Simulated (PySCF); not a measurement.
```xyz
7
charge 0, multiplicity 1
C    -1.9377   -0.6574   -0.4654
C    -0.8731   -0.3912    0.0455
Al    0.8003    0.0318    0.8416
S     2.2648    1.0956   -0.3655
H    -2.8770   -0.8923   -0.9134
H     1.1670   -0.3523    2.3213
H     1.4511    1.1387   -1.4350
```

Describe the molecule in this file.

Formula C2H3AlS. As SMILES it reads `C#[C][AlH][SH]`. Among its groups: alkyne. The point group is Cs. All atoms lie on one plane. Coordination: 2 C linear; 1 Al trigonal planar; 1 S bent.

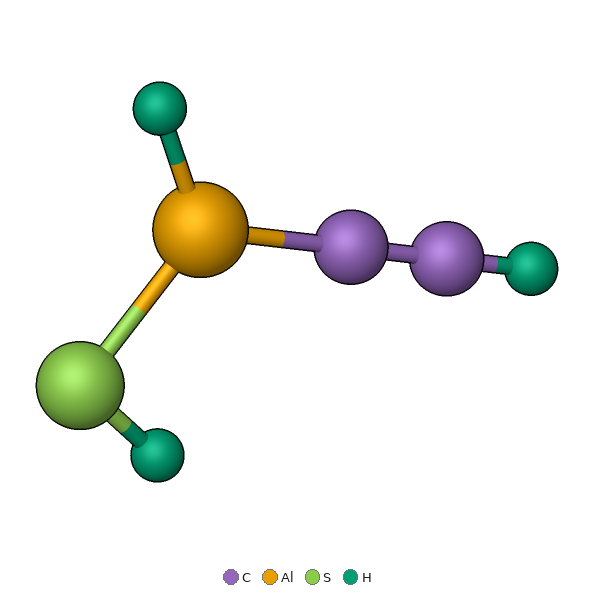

Figure made from data computed with PySCF.

The r2SCAN-D4/def2-TZVPP run behind this (7 atoms in its input) took 20 s of wall time on 2 threads of Intel Xeon at 2.6 GHz. The host was shared with other jobs, which can slow a run.
